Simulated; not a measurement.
HoSe

```cif
data_structure
_symmetry_space_group_name_H-M 'P 1'
_symmetry_Int_Tables_number 1
_cell_length_a 3.7547
_cell_length_b 3.7547
_cell_length_c 3.7547
_cell_angle_alpha 90.000
_cell_angle_beta 90.000
_cell_angle_gamma 90.000
_cell_volume 52.93
loop_
_atom_site_label
_atom_site_type_symbol
_atom_site_fract_x
_atom_site_fract_y
_atom_site_fract_z
_atom_site_occupancy
Ho1 Ho 0.00000 0.00000 0.00000 1
Se1 Se 0.50000 0.50000 0.50000 1
```

Space group Pm-3m; started from the CsCl prototype, which need not be the ambient phase; changed on purpose from its base cell (volume × 1.040); the SCF solution may not be the lowest one; Hubbard U of 6 eV on Ho f only; the program warned that the occupations lower the symmetry; spin-polarised.

The calculation used DFT PBE+U, scalar-relativistic, plane waves, PAW.

In a PAW calculation such maps are meaningful between the atoms, not at the nuclei.

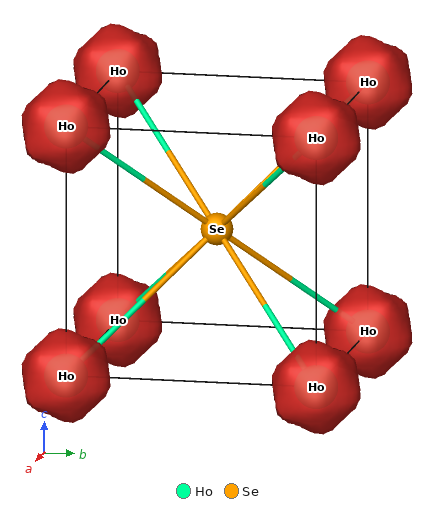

Figure 1. Isosurface of the magnetisation density (up minus down) at +0.6 e/Å³ (red), seen slightly off an axis. Sticks mark near contacts.

### Describe the spin distribution.

The spin density sits on Ho: +3.0 μB in one cell of 2 atoms: parallel moments, as they must be, since the calculation's own cell holds one magnetic site. The cell of the calculation (2 atoms) carries 3.0 μB of net spin moment.

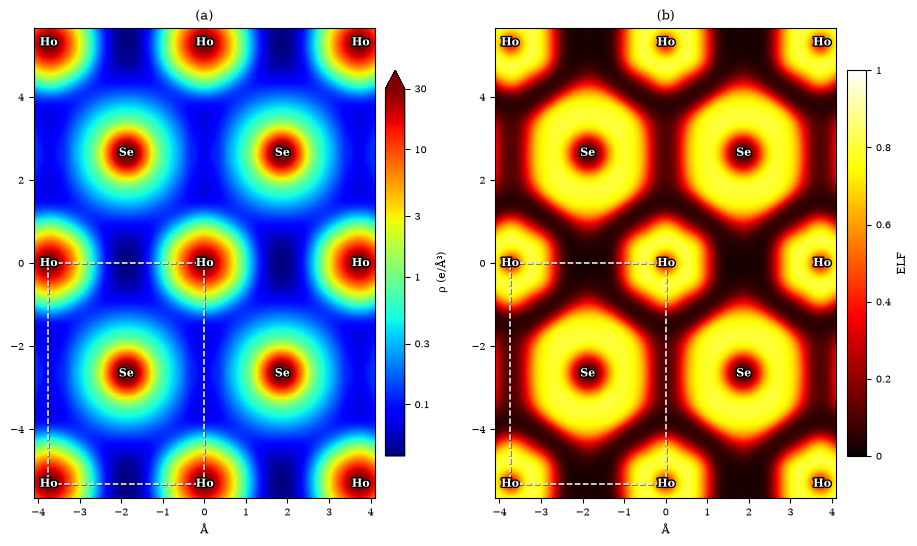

Figure 2. (a) valence charge density (pseudo); (b) electron localisation function on the (011̄) plane of the conventional cell.

### Read the bonding off the picture.

Atoms in the plane: Ho and Se.
Ho–Se (3.25 Å): ρ is about 0.14 e/Å³ halfway; the ELF is about 0.20 at the midpoint and 0.05 at its lowest between the atoms; no shared electron pair shows on this line.
Between the atoms the lowest density in this plane is 0.04 e/Å³.
The features right at Ho lie inside the PAW spheres, where the map follows smoothed inner orbitals and isn't to be read closely.

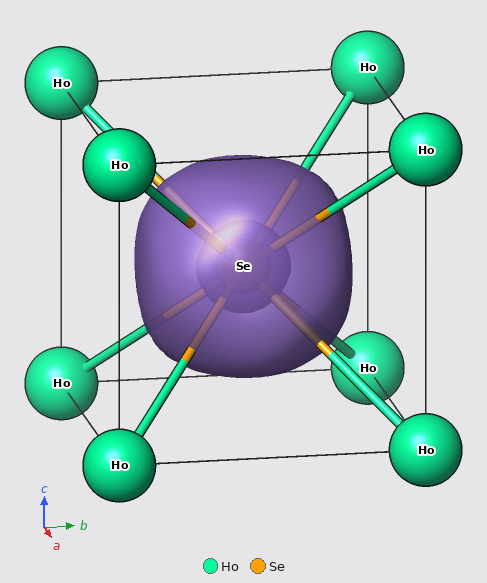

Figure 3. Isosurface of the electron localisation function at 0.65 (purple), seen slightly off an axis. Core shells and regions of very low density are left out. Sticks mark near contacts.

### What do the ELF domains correspond to?

At this value the surface marks out one region wrapped around Se (its valence shell), counted in one cell of 2 atoms. Any copies at cell faces, edges or corners count once.

Time and hardware: the PBE+U single point behind this (2 atoms in its input) needed 43 s (wall time) on 2 threads of Arm Neoverse V2, with a peak memory of 0.94 GiB. Command: `dft run input.yaml --threads 2 --pin off --max-ram 2662MiB --backend cpu --events-out ev --progress --plain --runs-dir out`. The host was shared, so the time is rough. The program was a development build.
